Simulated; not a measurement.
MgF2: geometry relaxation

System: MgF2, SMILES [F][Mg][F].
Method: LC-wPBE/cc-pVTZ, RKS.

The geometry comes from this level: PBE0-D4/def2-TZVP. Figures and captions count atoms from 1; the log counts them from 0 in places.

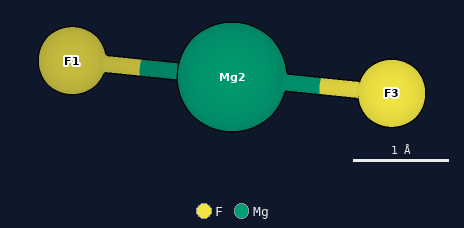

Figure 1. The structure as given in the input (ball-and-stick view, seen at an oblique angle; atoms are numbered from 1 in the order of the input). Sticks mark near contacts.

The input
```yaml
crystal:
  periodic: [false, false, false]
  atoms:
    - {symbol: F, position_ang: [-1.414800, 0.734800, -0.700800]}
    - {symbol: Mg, position_ang: [-0.003600, -0.021600, -0.004400]}
    - {symbol: F, position_ang: [1.407500, -0.778000, 0.691900]}
basis:
  gaussian:
    orbitals: cc-pVTZ
relax:
  f_tol: 0.002
hamiltonian:
  xc: {name: LC-wPBE, parameters: {omega: 0.7/bohr}}
```

Hardware: 1 thread of Arm Neoverse V1, 24 GiB of memory available, shared host.

Launch command:
```bash
dft run job.yaml --threads 1 --pin off --max-ram 3480MiB --events-out events.jsonl --progress --plain --runs-dir runs
```

What the program printed
```
The last accepted step is kept in runs//last_step.txt (removed where the run ends without a failure and the disk answers)
Functional definition: LC-wPBE
  name "LC-wPBE"
  parameter omega = 0.4/bohr
  exchange = pbe_x_sr(omega) + exact_x_lr(omega)
  correlation = pbe_c
  with omega = 0.7/bohr from the input
566 factors; their error is unknown
300 factors; integrals over basis functions are off by at most 3.1e-5 eV
mean field evaluation 1: about -10876.6826 eV, gradient 5.7e1 eV
mean field evaluation 2: about -10877.2887 eV, gradient 6.0e1 eV
mean field evaluation 4: about -10881.3543 eV, gradient 3.9e-1 eV
mean field evaluation 8: about -10881.3605 eV, gradient 2.9e-2 eV
mean field evaluation 16: about -10881.3263 eV, gradient 1.9e-5 eV
mean field -10881.32625299 eV, -399.8813641696 hartree, gradient 1.9e-5 eV, S^2 0.000000; 0 other end points of the search recorded, 0 dependent functions left out
the calculation of the forces begins
reference -10881.32625300 eV, -399.8813641698 hartree; 15, 15 occupied and 79, 79 virtual orbitals, 566 factors
relax step   1: F+E_penalty+E_count = -10881.32625299 eV  Δ(F+E_penalty+E_count) = +0.000e0 eV  max|allowed force component| = 1.428e-1 eV/Å  Δτ_max = 0.0000 Å  (27 SCF iters, accepted)
these checks for a lower state are left out or cut short: starts, cluster_reference, orbital_swaps, neighbouring_geometries, increment
566 factors; their error is unknown
300 factors; integrals over basis functions are off by at most 3.1e-5 eV
mean field -10881.32715850 eV, -399.8813974462 hartree, gradient 2.3e-5 eV, S^2 0.000000; 0 other end points of the search recorded, 0 dependent functions left out
the calculation of the forces begins
reference -10881.32715850 eV, -399.8813974464 hartree; 15, 15 occupied and 79, 79 virtual orbitals, 566 factors
relax step   2: F+E_penalty+E_count = -10881.32715850 eV  Δ(F+E_penalty+E_count) = -9.055e-4 eV  max|allowed force component| = 7.956e-2 eV/Å  Δτ_max = 0.0033 Å  (23 SCF iters, accepted)
these checks for a lower state are left out or cut short: starts, cluster_reference, orbital_swaps, neighbouring_geometries, increment
566 factors; their error is unknown
300 factors; integrals over basis functions are off by at most 3.1e-5 eV
mean field -10881.32755957 eV, -399.8814121855 hartree, gradient 8.6e-6 eV, S^2 0.000000; 0 other end points of the search recorded, 0 dependent functions left out
the calculation of the forces begins
reference -10881.32755958 eV, -399.8814121857 hartree; 15, 15 occupied and 79, 79 virtual orbitals, 566 factors
relax step   3: F+E_penalty+E_count = -10881.32755957 eV  Δ(F+E_penalty+E_count) = -4.011e-4 eV  max|allowed force component| = 9.844e-4 eV/Å  Δτ_max = 0.0042 Å  (23 SCF iters, accepted)
566 factors; their error is unknown
300 factors; integrals over basis functions are off by at most 3.1e-5 eV
mean field evaluation 32: about -10881.3573 eV, gradient 1.0e-1 eV
```

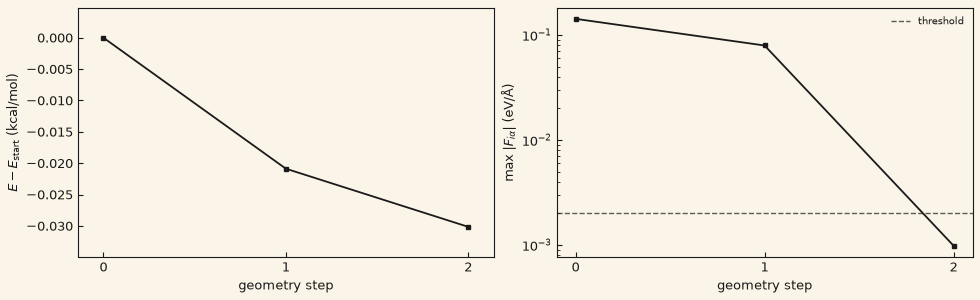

Figure 2. Progress of the relaxation, step by step (the first geometry is step 0 here and step 1 in the log). Over 2 geometry steps the energy falls by 0.03 kcal/mol. Largest force component: 0.14 eV/Å at the start, 0.00098 eV/Å at the end. The largest moves after the best rigid fit, 0.007 Å, are those of F1 and F3. Mg stays in place. Among the contacts that change: F1–Mg2 1.746 → 1.739 Å. (Atoms are counted from 1 in the order of the input.)

```
mean field -10881.32755957 eV, -399.8814121855 hartree, gradient 9.1e-6 eV, S^2 0.000000; 1 other end points of the search recorded, 0 dependent functions left out
the calculation of the forces begins
reference -10881.32755958 eV, -399.8814121857 hartree; 15, 15 occupied and 79, 79 virtual orbitals, 566 factors
Total energy: -10881.32755958 eV, -399.8814121857 hartree
Atom 0 at    -1.408756     0.731565    -0.697813 Å, force    -0.000984     0.000537    -0.000477 eV/Å
Atom 1 at    -0.003633    -0.021591    -0.004425 Å, force     0.000024    -0.000032    -0.000006 eV/Å
Atom 2 at     1.401490    -0.774774     0.688938 Å, force     0.000960    -0.000505     0.000483 eV/Å
Dipole moment:    -0.000000     0.000019     0.000018 e Å
```

Trajectory as extended XYZ (Å, eV, eV/Å), 3 frames, from step=1 to step=3
```
3
Properties=species:S:1:pos:R:3:forces:R:3 step=1 energy=-10881.32625
F    -1.4148    0.7348   -0.7008    0.1428  -0.0765   0.0705
Mg   -0.0036   -0.0216   -0.0044   -0.0021   0.0011  -0.0011
F     1.4075   -0.7780    0.6919   -0.1406   0.0754  -0.0694
3
Properties=species:S:1:pos:R:3:forces:R:3 step=2 energy=-10881.32716
F    -1.4121    0.7334   -0.6995    0.0796  -0.0426   0.0393
Mg   -0.0036   -0.0216   -0.0044   -0.0012   0.0006  -0.0006
F     1.4048   -0.7766    0.6906   -0.0783   0.0420  -0.0386
3
Properties=species:S:1:pos:R:3:forces:R:3 step=3 energy=-10881.32756
F    -1.4088    0.7316   -0.6978   -0.0010   0.0005  -0.0005
Mg   -0.0036   -0.0216   -0.0044    0.0000   0.0000   0.0000
F     1.4015   -0.7748    0.6889    0.0010  -0.0005   0.0005
```

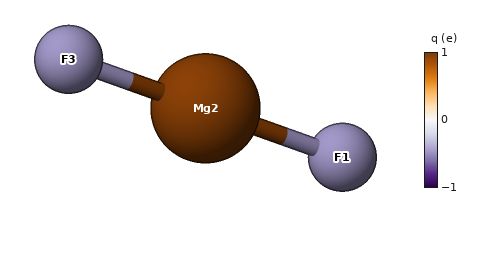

Figure 3. Mulliken charges, as the colour of each atom (ball-and-stick view, seen at an oblique angle; atoms are numbered from 1 in the order of the input). By element: F −0.48 and Mg +0.96 e.

Key numbers

```csv
quantity,value
outcome,converged
total energy,−399.881412 hartree
basis functions,94
largest force,0.001 eV/Å
SCF solution under orbital rotations,stable
dipole moment,0.00 D
wall time,7.2 s
peak memory,0.14 GiB
```
